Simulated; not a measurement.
# K on Pt(111): change of the work function

How does one ordered layer of K (fcc site) change the work function of Pt(111), and what dipole does each adsorbate carry?

Program: an electronic-structure code. Level of theory: plane-wave DFT, PBE, built-in PAW. Results are calculated unless marked as measured.

## Step 1: The structure

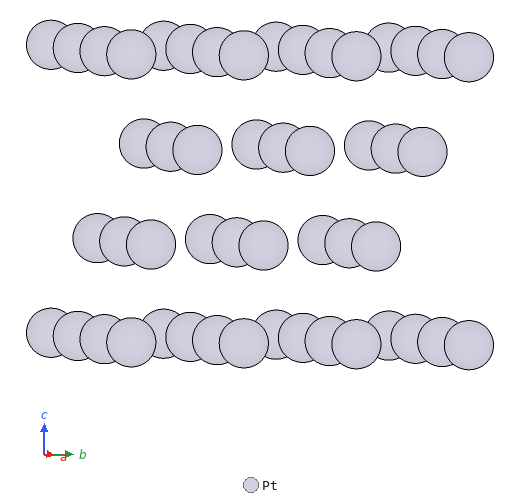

The starting structure, seen from the side, with the c axis up (platinum light grey). 3×3×1 cells are drawn. Some periodic images of atoms are drawn too.

The cell holds 4 atoms: 4 Pt. Its edges and angles: a = 2.772 Å, b = 2.772 Å, c = 24.790 Å, α = 90.0°, β = 90.0°, γ = 60.0°. Vacuum lies along c.

## Step 2: The clean slab

The bare slab comes first, as the zero from which every change is counted. The two lowest layers are held at bulk places and the upper ones relax. The dipole correction removes the false field that a one-sided slab makes across the periodic vacuum, so each face gets a flat vacuum level of its own.

Input file input.yaml:

```yaml
crystal:
  lattice:
    - [2.7718585823, 0.0, 0.0]
    - [1.3859292911, 2.4004999479, 0.0]
    - [0.0, 0.0, 24.7896391657]
  atoms:
    - { symbol: Pt, position: [0.0, 0.0, 0.3630549013] }
    - { symbol: Pt, position: [0.3333333333, 0.3333333333, 0.4543516338] }
    - { symbol: Pt, position: [0.6666666667, 0.6666666667, 0.5456483662] }
    - { symbol: Pt, position: [0.0, 0.0, 0.6369450987] }
kpoints:
  mp_grid: { grid: [12, 12, 1] }
hamiltonian:
  xc: pbe
scf:
  occupations: { method: fermi_dirac, width: 0.1 }
  convergence: { dr2_threshold: 1.0e-08 }
efield:
  axis: 3
  dipole_correction: true
  ramp_position: 0.97
  ramp_width: 0.06
relax:
  f_tol: 0.02
  max_steps: 60
  constraints: [{ sites: [0, 1] }]
output:
  write_potential: true
  write_density: true
  volumetric_format: npy
```

The run is started by

```bash
dft run input.yaml --threads 4 --pin off --max-ram 6144MiB --backend cpu --events-out ev --progress --plain --runs-dir out
```

Numbers of over 12 decimals in the logs are rounded to 6 here.

Output:

```text
Engine: dft, aarch64-unknown-linux-gnu
Pseudopotentials: kind: paw
Pseudopotential: Pt, paw, valence charge 18, recommended cutoff 420 eV (normal), Pt.paw
Functional definition: PBE
  parameter kappa = 0.804
  parameter beta = 0.066725
  exchange = pbe_x(kappa = kappa, mu = beta*pi^2/3)
  correlation = pbe_c(beta = beta)
Crystal: 4 atoms, lattice volume = 164.946 Å³
Basis set: ecut = 420 eV, 3263 PW (Γ), exchange–correlation on 40×40×360 points (8 copies of the dense FFT grid, shifted against one another)
Bands: 44, of which v1, the nominal top of the filled ones, is band 36 counted from 1 (35 counted from 0)
Symmetry: 6 space group operations
k-points: 19 of 144 (time reversal used)
Non-local potential: Pt, projectors of the file, l = 0: 3, l = 1: 2, l = 2: 2, l = 3: 1
PAW form: soft (Blöchl's): semilocal exchange-correlation on the pseudo side does not see the compensation charge
PAW one-centre angular grid: Pt, 590 points (default); XC on 64 Gauss nodes
Initial density: superposition of atomic densities (neutral atoms: chi_scale 0, normalization atom), corrected by the library's trained network
Initial wavefunctions: pseudopotential atomic-orbital guess
Functional: x = pbe(κ = 0.804, μ = 0.219515), c = pbe(β = 0.066725)
SCF iter   1: F=—  HF=-50090.991717 eV  |F-HF|=—  |Δ(HF+E_count)|=         —  Δρ=5.75e-3  dr2=3.09e-1  ethr=1.77e-3  p=-0.000 e·Å  D=-7.16e-15 V/Å  ΔV_dip=0.00 eV  dr2_dipole=3.81e-7  V_vac-E_F(+/−)=5.23/5.23 eV  ⟨swp⟩=8.8  Hψ=3876  notcnv=0  defer=3
efield: sawtooth ramp at fractional position 0.9700 (set: `efield.ramp_position`, or a place that a band, a saddle search or an elastic batch's reference lends), width 0.0600; the density the first Hamiltonian is built on has a dipole p = -0.000 e·Å; the dipole correction subtracts the counter field D = -7.16e-15 V/Å, which shifts the + side's vacuum level by +0.00 eV against the − side's; the planar-averaged density in the ramp window peaks in size at 7.4e-6 e/Å³
preconditioner: auto → LDOS  [metal: Δε(μ)=0.021 eV  Ē_g=7.789 eV  σ=0.100 eV  W_gap=0.05  n_scr=18 (ndim 8)  ℏωp=18.3 eV  f_vac=0.582  D(μ)=6.47/eV (n_scr^D=38)  β→1.0]
SCF iter   2: F=—  HF=-50090.990102 eV  |F-HF|=—  |Δ(HF+E_count)|=   1.61e-3  Δρ=3.29e-3  dr2=3.42e-2  ethr=4.29e-4  p=-0.000 e·Å  D=-9.35e-6 V/Å  ΔV_dip=0.00 eV  dr2_dipole=9.91e-8  V_vac-E_F(+/−)=5.71/5.71 eV  ⟨swp⟩=2.5  Hψ=1067  notcnv=0  defer=17
SCF iter   3: F=—  HF=-50090.987444 eV  |F-HF|=—  |Δ(HF+E_count)|=   2.66e-3  Δρ=1.41e-3  dr2=2.98e-2  ethr=4.75e-5  p=0.000 e·Å  D=7.75e-6 V/Å  ΔV_dip=-0.00 eV  dr2_dipole=2.74e-8  V_vac-E_F(+/−)=5.60/5.60 eV  ⟨swp⟩=2.6  Hψ=1528  notcnv=0  defer=17
SCF iter   4: F=—  HF=-50090.985222 eV  |F-HF|=—  |Δ(HF+E_count)|=   2.22e-3  Δρ=6.04e-4  dr2=1.66e-3  ethr=4.14e-5  p=-0.000 e·Å  D=-5.42e-7 V/Å  ΔV_dip=0.00 eV  dr2_dipole=9.16e-11  V_vac-E_F(+/−)=5.69/5.69 eV  ⟨swp⟩=2.1  Hψ=1183  notcnv=0  defer=17
SCF iter   5: F=—  HF=-50090.985125 eV  |F-HF|=—  |Δ(HF+E_count)|=   9.70e-5  Δρ=2.71e-4  dr2=8.45e-5  ethr=2.30e-6  p=-0.000 e·Å  D=-3.90e-7 V/Å  ΔV_dip=0.00 eV  dr2_dipole=9.10e-10  V_vac-E_F(+/−)=5.68/5.68 eV  ⟨swp⟩=2.7  Hψ=1289  notcnv=0  defer=17
SCF iter   6: F=—  HF=-50090.985171 eV  |F-HF|=—  |Δ(HF+E_count)|=   4.56e-5  Δρ=4.16e-5  dr2=6.87e-6  ethr=1.17e-7  p=-0.000 e·Å  D=-3.58e-7 V/Å  ΔV_dip=0.00 eV  dr2_dipole=4.46e-10  V_vac-E_F(+/−)=5.66/5.66 eV  ⟨swp⟩=2.3  Hψ=1289  notcnv=0  defer=17
SCF iter   7: F=—  HF=-50090.985173 eV  |F-HF|=—  |Δ(HF+E_count)|=   1.85e-6  Δρ=1.19e-5  dr2=1.38e-7  ethr=9.54e-9  p=-0.000 e·Å  D=-5.42e-8 V/Å  ΔV_dip=0.00 eV  dr2_dipole=9.52e-11  V_vac-E_F(+/−)=5.66/5.66 eV  ⟨swp⟩=2.1  Hψ=1237  notcnv=0  defer=15
SCF iter   8: F=-50090.985173 eV  HF=-50090.985173 eV  |F-HF|=5.49e-8  |Δ(HF+E_count)|=   2.85e-7  Δρ=3.95e-6  dr2=8.81e-9  ethr=1.39e-11  p=-0.000 e·Å  D=-3.69e-9 V/Å  ΔV_dip=0.00 eV  dr2_dipole=1.60e-11  V_vac-E_F(+/−)=5.66/5.66 eV  ⟨swp⟩=8.6  Hψ=6861  notcnv=0
SCF 1 converged in 8 iterations: F = -50090.985173 eV  dr2 = 8.81e-9
  greatest PAW one-centre occupation: 1.000 electrons in one spin orbital (limit 2), on the Pt atom at site 2 (counted from 0), in its partial waves of l = 0
relax step   1: F+E_penalty+E_count = -50090.98517332 eV  Δ(F+E_penalty+E_count) = +0.000e0 eV  max|allowed force component| = 4.882e-1 eV/Å  Δτ_max = 0.0000 Å  (8 SCF iters, accepted)
Initial density: handed on by an earlier stage of this run
Initial wavefunctions: those handed on with the density
iter 1 solved again at ethr=6.41e-4 eV; its pass at ethr=3.10e-3 eV (dr2=4.62e-1 eV) is discarded
SCF iter   1: F=—  HF=-50091.029097 eV  |F-HF|=—  |Δ(HF+E_count)|=         —  Δρ=1.16e-2  dr2=4.80e-1  ethr=6.41e-4  p=0.000 e·Å  D=2.66e-7 V/Å  ΔV_dip=-0.00 eV  dr2_dipole=1.45e-1  V_vac-E_F(+/−)=5.71/5.71 eV  ⟨swp⟩=1.3  Hψ=3370  notcnv=0  defer=8
efield: sawtooth ramp at fractional position 0.9700 (set: `efield.ramp_position`, or a place that a band, a saddle search or an elastic batch's reference lends), width 0.0600; the density the first Hamiltonian is built on has a dipole p = 0.000 e·Å; the dipole correction subtracts the counter field D = 2.66e-7 V/Å, which shifts the + side's vacuum level by -0.00 eV against the − side's; the planar-averaged density in the ramp window peaks in size at 3.0e-6 e/Å³
preconditioner: auto → LDOS  [metal: Δε(μ)=0.019 eV  Ē_g=7.721 eV  σ=0.100 eV  W_gap=0.05  n_scr=18 (ndim 8)  ℏωp=18.3 eV  f_vac=0.575  D(μ)=6.64/eV (n_scr^D=50)  β→1.0]
SCF iter   2: F=—  HF=-50091.023852 eV  |F-HF|=—  |Δ(HF+E_count)|=   5.24e-3  Δρ=5.67e-3  dr2=1.45e-1  ethr=6.41e-4  p=0.004 e·Å  D=4.87e-3 V/Å  ΔV_dip=-0.12 eV  dr2_dipole=2.41e-2  V_vac-E_F(+/−)=5.55/5.67 eV  ⟨swp⟩=2.2  Hψ=1413  notcnv=0  defer=8
SCF iter   3: F=—  HF=-50091.004026 eV  |F-HF|=—  |Δ(HF+E_count)|=   1.98e-2  Δρ=2.86e-3  dr2=4.20e-2  ethr=2.02e-4  p=-0.007 e·Å  D=-7.20e-3 V/Å  ΔV_dip=0.18 eV  dr2_dipole=8.42e-5  V_vac-E_F(+/−)=5.86/5.68 eV  ⟨swp⟩=2.5  Hψ=1442  notcnv=0  defer=8
SCF iter   4: F=—  HF=-50090.997103 eV  |F-HF|=—  |Δ(HF+E_count)|=   6.92e-3  Δρ=9.64e-4  dr2=2.01e-3  ethr=5.84e-5  p=-0.003 e·Å  D=-3.38e-3 V/Å  ΔV_dip=0.08 eV  dr2_dipole=4.64e-5  V_vac-E_F(+/−)=5.76/5.68 eV  ⟨swp⟩=2.2  Hψ=1278  notcnv=0  defer=9
SCF iter   5: F=—  HF=-50090.996566 eV  |F-HF|=—  |Δ(HF+E_count)|=   5.37e-4  Δρ=2.91e-4  dr2=3.62e-4  ethr=2.79e-6  p=-0.003 e·Å  D=-2.80e-3 V/Å  ΔV_dip=0.07 eV  dr2_dipole=2.93e-5  V_vac-E_F(+/−)=5.74/5.68 eV  ⟨swp⟩=2.4  Hψ=1502  notcnv=0  defer=14
[...]
SCF iter   5: F=—  HF=-50091.007567 eV  |F-HF|=—  |Δ(HF+E_count)|=   1.08e-4  Δρ=1.80e-4  dr2=2.14e-4  ethr=1.16e-6  p=-0.001 e·Å  D=-7.97e-4 V/Å  ΔV_dip=0.02 eV  dr2_dipole=3.83e-6  V_vac-E_F(+/−)=5.69/5.67 eV  ⟨swp⟩=3.1  Hψ=1402  notcnv=0  defer=18
SCF iter   6: F=—  HF=-50091.007565 eV  |F-HF|=—  |Δ(HF+E_count)|=   1.81e-6  Δρ=9.20e-5  dr2=5.87e-5  ethr=2.97e-7  p=-0.001 e·Å  D=-1.00e-3 V/Å  ΔV_dip=0.02 eV  dr2_dipole=6.27e-8  V_vac-E_F(+/−)=5.70/5.67 eV  ⟨swp⟩=1.1  Hψ=836  notcnv=0  defer=18
SCF iter   7: F=—  HF=-50091.007553 eV  |F-HF|=—  |Δ(HF+E_count)|=   1.18e-5  Δρ=3.49e-5  dr2=1.06e-5  ethr=8.15e-8  p=-0.001 e·Å  D=-1.10e-3 V/Å  ΔV_dip=0.03 eV  dr2_dipole=8.90e-8  V_vac-E_F(+/−)=5.70/5.67 eV  ⟨swp⟩=1.2  Hψ=849  notcnv=0  defer=18
SCF iter   8: F=—  HF=-50091.007547 eV  |F-HF|=—  |Δ(HF+E_count)|=   6.41e-6  Δρ=1.21e-5  dr2=9.31e-7  ethr=1.47e-8  p=-0.001 e·Å  D=-1.07e-3 V/Å  ΔV_dip=0.03 eV  dr2_dipole=4.31e-9  V_vac-E_F(+/−)=5.70/5.67 eV  ⟨swp⟩=1.3  Hψ=862  notcnv=0  defer=18
SCF iter   9: F=—  HF=-50091.007565 eV  |F-HF|=—  |Δ(HF+E_count)|=   1.86e-5  Δρ=4.45e-6  dr2=4.79e-8  ethr=1.29e-9  p=-0.001 e·Å  D=-1.05e-3 V/Å  ΔV_dip=0.03 eV  dr2_dipole=1.77e-11  V_vac-E_F(+/−)=5.70/5.67 eV  ⟨swp⟩=2.0  Hψ=1206  notcnv=0  defer=17
SCF iter  10: F=-50091.007565 eV  HF=-50091.007565 eV  |F-HF|=8.49e-9  |Δ(HF+E_count)|=   3.09e-8  Δρ=1.25e-6  dr2=6.34e-9  ethr=1.39e-11  p=-0.001 e·Å  D=-1.05e-3 V/Å  ΔV_dip=0.03 eV  dr2_dipole=6.37e-10  V_vac-E_F(+/−)=5.70/5.67 eV  ⟨swp⟩=10.8  Hψ=6133  notcnv=0
SCF 3 converged in 10 iterations: F = -50091.007565 eV  dr2 = 6.34e-9
relax step   3: F+E_penalty+E_count = -50091.00756550 eV  Δ(F+E_penalty+E_count) = -1.103e-2 eV  max|allowed force component| = 7.115e-2 eV/Å  Δτ_max = 0.0918 Å  (10 SCF iters, accepted)
SCF iter   1: F=—  HF=-50091.008192 eV  |F-HF|=—  |Δ(HF+E_count)|=         —  Δρ=8.74e-4  dr2=5.06e-3  ethr=8.17e-5  p=-0.001 e·Å  D=-1.05e-3 V/Å  ΔV_dip=0.03 eV  dr2_dipole=1.69e-3  V_vac-E_F(+/−)=5.70/5.68 eV  ⟨swp⟩=2.1  Hψ=1462  notcnv=0  defer=18
efield: sawtooth ramp at fractional position 0.9700 (set: `efield.ramp_position`, or a place that a band, a saddle search or an elastic batch's reference lends), width 0.0600; the density the first Hamiltonian is built on has a dipole p = -0.001 e·Å; the dipole correction subtracts the counter field D = -1.05e-3 V/Å, which shifts the + side's vacuum level by +0.03 eV against the − side's; the planar-averaged density in the ramp window peaks in size at 2.0e-6 e/Å³
preconditioner: auto → LDOS  [metal: Δε(μ)=0.023 eV  Ē_g=7.759 eV  σ=0.100 eV  W_gap=0.06  n_scr=18 (ndim 8)  ℏωp=18.3 eV  f_vac=0.578  D(μ)=6.69/eV (n_scr^D=50)  β→1.0]
SCF iter   2: F=—  HF=-50091.008116 eV  |F-HF|=—  |Δ(HF+E_count)|=   7.63e-5  Δρ=3.88e-4  dr2=1.13e-3  ethr=7.03e-6  p=-0.001 e·Å  D=-6.34e-4 V/Å  ΔV_dip=0.02 eV  dr2_dipole=3.13e-4  V_vac-E_F(+/−)=5.69/5.67 eV  ⟨swp⟩=2.1  Hψ=1263  notcnv=0  defer=18
SCF iter   3: F=—  HF=-50091.008027 eV  |F-HF|=—  |Δ(HF+E_count)|=   8.81e-5  Δρ=2.54e-4  dr2=3.19e-4  ethr=1.57e-6  p=-0.002 e·Å  D=-1.78e-3 V/Å  ΔV_dip=0.04 eV  dr2_dipole=1.14e-6  V_vac-E_F(+/−)=5.72/5.67 eV  ⟨swp⟩=2.1  Hψ=1334  notcnv=0  defer=18
SCF iter   4: F=—  HF=-50091.007979 eV  |F-HF|=—  |Δ(HF+E_count)|=   4.87e-5  Δρ=5.52e-5  dr2=1.73e-5  ethr=4.43e-7  p=-0.001 e·Å  D=-1.25e-3 V/Å  ΔV_dip=0.03 eV  dr2_dipole=8.32e-7  V_vac-E_F(+/−)=5.70/5.67 eV  ⟨swp⟩=2.6  Hψ=1384  notcnv=0  defer=18
SCF iter   5: F=—  HF=-50091.007980 eV  |F-HF|=—  |Δ(HF+E_count)|=   1.25e-6  Δρ=2.60e-5  dr2=4.55e-6  ethr=2.40e-8  p=-0.001 e·Å  D=-1.28e-3 V/Å  ΔV_dip=0.03 eV  dr2_dipole=1.21e-7  V_vac-E_F(+/−)=5.70/5.67 eV  ⟨swp⟩=2.7  Hψ=1356  notcnv=0  defer=18
SCF iter   6: F=—  HF=-50091.007983 eV  |F-HF|=—  |Δ(HF+E_count)|=   2.75e-6  Δρ=1.36e-5  dr2=1.32e-6  ethr=6.32e-9  p=-0.001 e·Å  D=-1.27e-3 V/Å  ΔV_dip=0.03 eV  dr2_dipole=2.79e-9  V_vac-E_F(+/−)=5.70/5.67 eV  ⟨swp⟩=1.2  Hψ=826  notcnv=0  defer=18
SCF iter   7: F=—  HF=-50091.007983 eV  |F-HF|=—  |Δ(HF+E_count)|=   1.03e-7  Δρ=5.23e-6  dr2=2.30e-7  ethr=1.84e-9  p=-0.001 e·Å  D=-1.26e-3 V/Å  ΔV_dip=0.03 eV  dr2_dipole=3.75e-9  V_vac-E_F(+/−)=5.70/5.67 eV  ⟨swp⟩=1.2  Hψ=830  notcnv=0  defer=18
SCF iter   8: F=—  HF=-50091.007983 eV  |F-HF|=—  |Δ(HF+E_count)|=   2.13e-8  Δρ=1.98e-6  dr2=1.77e-8  ethr=3.19e-10  p=-0.001 e·Å  D=-1.27e-3 V/Å  ΔV_dip=0.03 eV  dr2_dipole=2.49e-10  V_vac-E_F(+/−)=5.70/5.67 eV  ⟨swp⟩=1.3  Hψ=909  notcnv=0  defer=18
SCF iter   9: F=-50091.007983 eV  HF=-50091.007983 eV  |F-HF|=3.28e-9  |Δ(HF+E_count)|=   1.65e-8  Δρ=5.76e-7  dr2=7.83e-10  ethr=1.39e-11  p=-0.001 e·Å  D=-1.27e-3 V/Å  ΔV_dip=0.03 eV  dr2_dipole=4.15e-12  V_vac-E_F(+/−)=5.70/5.67 eV  ⟨swp⟩=9.9  Hψ=5738  notcnv=0
SCF 4 converged in 9 iterations: F = -50091.007983 eV  dr2 = 7.83e-10
relax step   4: F+E_penalty+E_count = -50091.00798290 eV  Δ(F+E_penalty+E_count) = -4.174e-4 eV  max|allowed force component| = 3.487e-4 eV/Å  Δτ_max = 0.0131 Å  (9 SCF iters, accepted)
NSCF: frozen V_eff on 19 k-points
the band table was solved once a step of the walk had ended and its energy, with any forces and stress, was formed, with the checks that follow a solve (4584 applications of the Hamiltonian). They found nothing against the state; the energy, forces and stress were not computed again (output.eigenvalues in the input reference)
SCF converged after 9 iterations
Free energy (F): -50091.007983 eV
Harris-Foulkes:  -50091.007983 eV  (|F-HF|=3.28e-9)
Internal energy: -50090.790083 eV  (E = F + TS)
E sigma→0 (E₀):  -50090.899033 eV
Entropy (-TS):   -0.217900 eV (-54.475 meV/atom)
Fermi energy:    4.900471 eV
Dipole field:    D = -0.001269 V/Å  (p = -0.001156 e·Å, saw-weighted, corrected)
Work function:   Φ+ = 5.7030 eV   Φ− = 5.6716 eV
Levels:          The Fermi level and band energies are counted from a zero that moves with the ramp; work functions are not
--- Per-component energies (eV) ---
  E_band       = -1818.910560
  E_kinetic    = 2546.761399
  E_local      = -123966.042925  (includes V_loc(G=0)·N_el)
  E_nonlocal   = 800.189997
  E_hartree    = 60581.101335
  E_xc         = -1044.614578
  E_vxc        = -1207.827318  (∫ρ·V_xc dr)
  E_paw        = -37816.082999  (= ΣΔE_a)
  E_vpaw       = -1154.195293  (= ΣTr[D̂ρ^β])
  E_aug_tail   = 0.000812  (compensation charges beyond the density's cutoff)
  E_efield     = 0.000001  (sawtooth field / dipole correction)
  E_vefield    = 0.003642  (∫n·V_field dr)
  E_ewald      = 48807.896875
  E_smearing   = -0.217900  (= −TS)
  E_closure    = -0.000000  (closes the sum)
  Σ components = -50091.007983   (vs F -50091.007983, Δ=0.00e0)
--- Forces (eV/Å), atoms counted from 1 ---
  atom   1  Pt    -0.00000000    -0.00000000    -0.48014120
  atom   2  Pt     0.00000000    -0.00000000     0.47992532
  atom   3  Pt    -0.00000000    -0.00000000     0.00034872
  atom   4  Pt     0.00000000     0.00000000    -0.00014185
  max |Σ_I F_I| component: 9.01e-6 eV/Å
--- Band table (eV; the first three rows and the last of 19) ---
  k-point 0: bands = [... 32 lower, 3.3721, 3.7295, 3.7295, 4.4538, 4.4538, 4.4677, 4.8736, 4.8736, ... 4 higher]
  k-point 1: bands = [... 32 lower, 3.2564, 3.5694, 3.7370, 3.8498, 4.2372, 4.4477, 4.8839, 5.4119, ... 4 higher]
  k-point 2: bands = [... 32 lower, 3.0456, 3.1540, 3.4980, 3.7132, 4.4250, 4.6025, 4.9064, 6.3631, ... 4 higher]
  k-point 18: bands = [... 32 lower, 4.2535, 4.5924, 4.6084, 4.6216, 9.8513, 9.8824, 9.8903, 10.6257, ... 4 higher]
--- Relaxed structure (4 steps of the walk, 4 accepted, 0 SCFs on fresh bases) ---
  F+E_penalty+E_count = -50091.00798290 eV   max|allowed force component| = 3.487e-4 eV/Å
  atoms:
    - { symbol: Pt, position: [0.0, 0.0, 0.363055] }
    - { symbol: Pt, position: [0.333333, 0.333333, 0.454352] }
    - { symbol: Pt, position: [0.666667, 0.666667, 0.547405] }
    - { symbol: Pt, position: [1.786073762132227e-18, -8.930368810661091e-19, 0.641619] }
```

The job ended after 17 s (4 threads of Arm Neoverse V1, shared host; peak memory 0.48 GiB; 66 s of CPU time).

The steps of the relaxation:

```csv
step,energy less that of the first step (eV),largest force component (eV/Å)
1,0.0000,0.4882
2,-0.0114,0.3306
3,-0.0224,0.0711
4,-0.0228,0.0003
```

The run keeps the 6 symmetry operations that it works with, so distortions that break them were not tested.

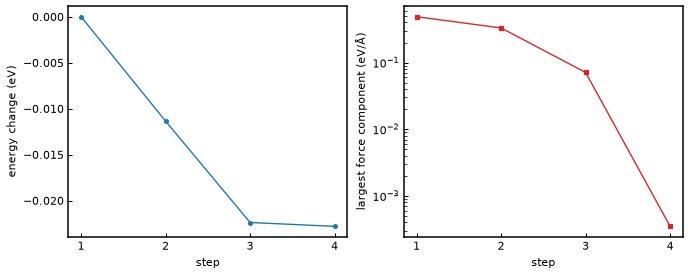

Energy and largest force along the relaxation.

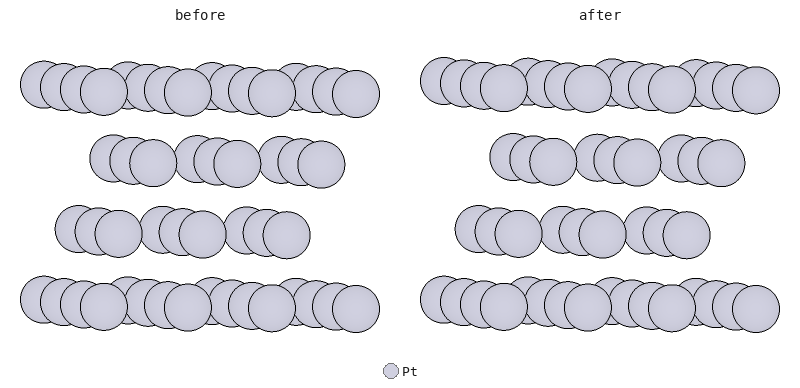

Before and after, at one scale.

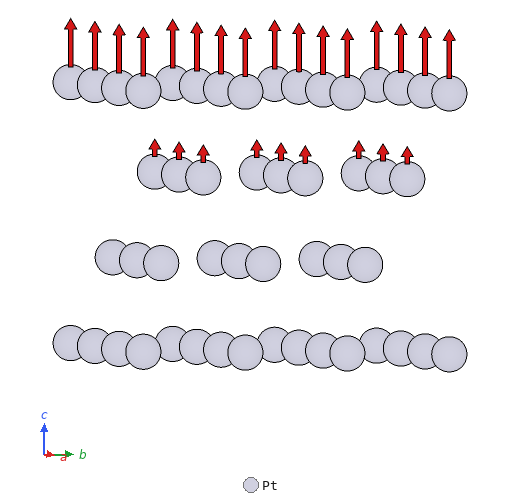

Displacements in the relaxation, exaggerated; the longest in the cell stands for 0.12 Å. 3×3×1 cells are drawn. Some periodic images of atoms are drawn too.

The atoms that moved most (Å):

```csv
atom,dx,dy,dz,length
Pt4,0.000,0.000,0.116,0.116
Pt3,0.000,0.000,0.044,0.044
```

This step gave:

| Property | Result |
| --- | --- |
| energy at zero smearing | -50090.8990 eV |
| work function, upper face | 5.703 eV |
| work function, lower face | 5.672 eV |
| dipole along the normal | -0.001156 e·Å |
| step between the vacuum levels | 0.03145 eV |

Running mean over 2.263 Å of the planar mean; the ramp of the sawtooth is left out. Table of electron's electrostatic potential energy less the Fermi level by z:

```csv
z (Å),electron's electrostatic potential energy less the Fermi level (eV)
4,5.67
5,5.67
6,5.61
7,4.60
8,-4.97
9,-11.6
10,-12.1
11,-12.2
12,-11.8
13,-11.9
14,-11.8
15,-11.2
16,-11.3
17,-3.69
18,4.90
19,5.66
20,5.70
21,5.70
```

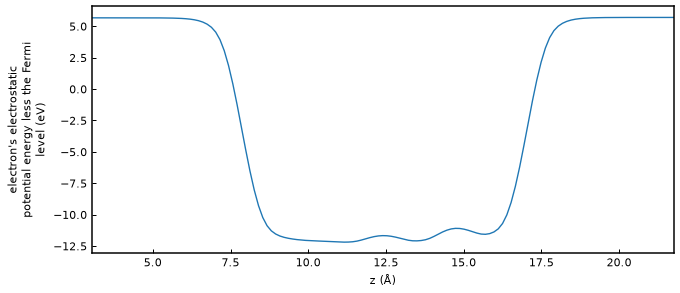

Electron's electrostatic potential energy less the Fermi level, plotted against z.

The relaxation took 4 steps and lowered the energy by 0.023 eV; the largest force on the free atoms ends at 3.5e-4 eV/Å.

The work function of the upper face is 5.70 eV.

(Part 1 of 2 ends here.)

[Logs are printed without paths, hosts, clocks, repeated set-up lines and the standing remarks that a program may print on its own settings, such as how far it seeks lower states.]

[Hosts, paths, dates, database ids (printed as entryN), source tags and the programs' standing remarks are cut or masked in the printed files.]

[Maps of the electrostatic potential energy from the program leave out the sawtooth potential of an applied field or a dipole correction, so their vacuum need not be flat; planar profiles and work functions include it.]
